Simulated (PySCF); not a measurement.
## Electronic structure of C3H11BO2Si (SMILES CC(C)[SiH2]B(O)O) in real space

```yaml
atoms:
  - { symbol: C, position_ang: [-1.0664, 0.6572, -1.3013] }
  - { symbol: C, position_ang: [-0.9155, -0.4288, -0.2383] }
  - { symbol: C, position_ang: [-2.2385, -0.6478, 0.4879] }
  - { symbol: Si, position_ang: [0.5059, 0.0015, 0.9687] }
  - { symbol: B, position_ang: [2.2802, 0.1352, 0.1077] }
  - { symbol: O, position_ang: [3.4730, 0.1257, 0.7732] }
  - { symbol: O, position_ang: [2.3569, 0.2528, -1.2343] }
  - { symbol: H, position_ang: [-1.3398, 1.6059, -0.8425] }
  - { symbol: H, position_ang: [-0.1325, 0.7918, -1.8416] }
  - { symbol: H, position_ang: [-1.8440, 0.3927, -2.0179] }
  - { symbol: H, position_ang: [-0.6607, -1.3614, -0.7555] }
  - { symbol: H, position_ang: [-2.1489, -1.4481, 1.2181] }
  - { symbol: H, position_ang: [-3.0284, -0.9119, -0.2151] }
  - { symbol: H, position_ang: [-2.5377, 0.2568, 1.0122] }
  - { symbol: H, position_ang: [0.1061, 1.2388, 1.6769] }
  - { symbol: H, position_ang: [0.4791, -1.0128, 2.0516] }
  - { symbol: H, position_ang: [3.4539, 0.0419, 1.7238] }
  - { symbol: H, position_ang: [3.2485, 0.3168, -1.5853] }
```

Geometry: GFN2-xTB.

Method: PBE0/pcSseg-1, SCF density, gas phase, non-relativistic (PySCF 2.14.0).

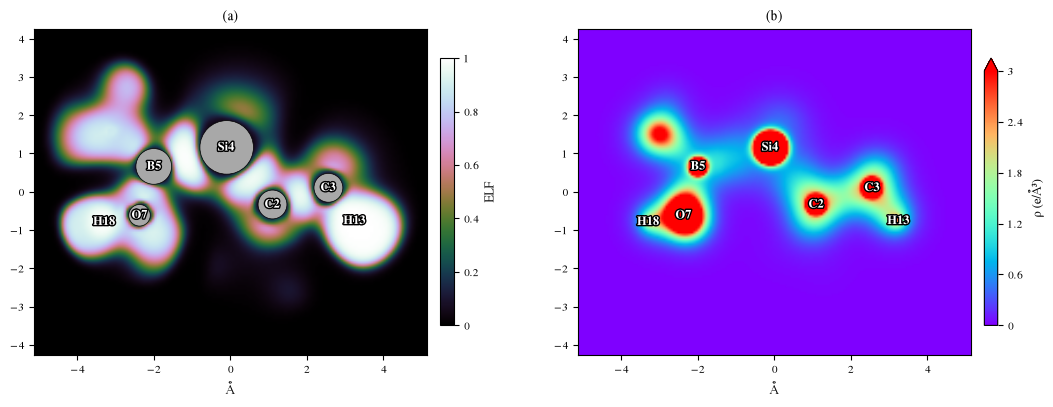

Figure 1. (a) ELF; (b) electron density on the plane of atoms C3, C2 and Si4. Grey discs cover the atomic cores in the ELF map.

Describe what can be read from this map.

Answer. The section cuts through C, Si, B, O and H sites. B–O (1.35 Å): the density is about 2.2 e/Å³ at the midpoint; the ELF peaks at about 0.90 between the atoms, as expected for a polar covalent bond. C–C (1.52 Å): ρ is about 1.6 e/Å³ halfway; the ELF peaks at about 0.95 between the atoms; a shared electron pair. C–Si (1.91 Å): the density is about 0.91 e/Å³ at the midpoint; the ELF peaks at about 0.95 between the atoms (a covalent bond). Si–B (1.98 Å): the density is about 0.84 e/Å³ at the midpoint; the ELF peaks at about 1 between the atoms; localised, covalent bonding. O–H (0.96 Å): the density is about 3.7 e/Å³ at the midpoint; the ELF climbs to about 1 towards the hydrogen, as it does in any bond to H (an ordinary covalent bond to hydrogen). The ELF also peaks beside O7 and O6, away from the bonds: lone-pair regions.

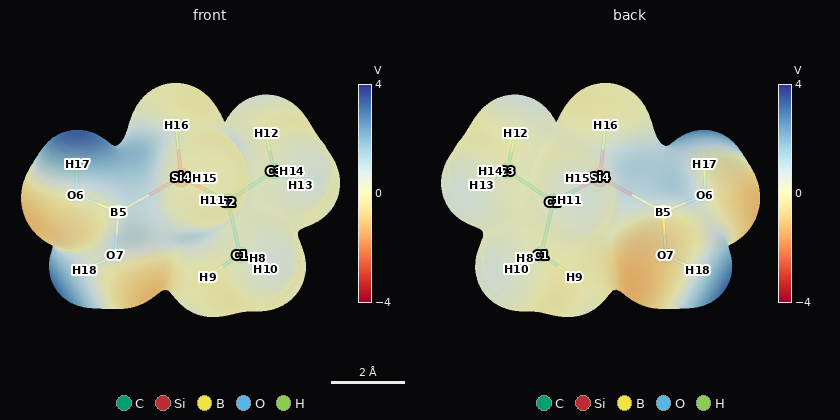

Figure 2. The molecular electrostatic potential painted on the density surface at 0.004 e/bohr³, seen from the front and from behind; red is negative and blue positive.

Describe the electrostatic potential map.

Answer. The most negative region (about −1.3 V) lies over O7, the most positive (about +3.3 V) over H17. O7 is a likely acceptor of a hydrogen bond.

How polar is the molecule by this calculation?

Answer. Its dipole moment is 1.36 D.

The PBE0/pcSseg-1 NMR shielding run behind this (18 atoms in its input) took 29 s of wall time on one thread of Arm Neoverse V2, with a peak memory of 0.84 GiB. The host was shared with other jobs, which can slow a run.
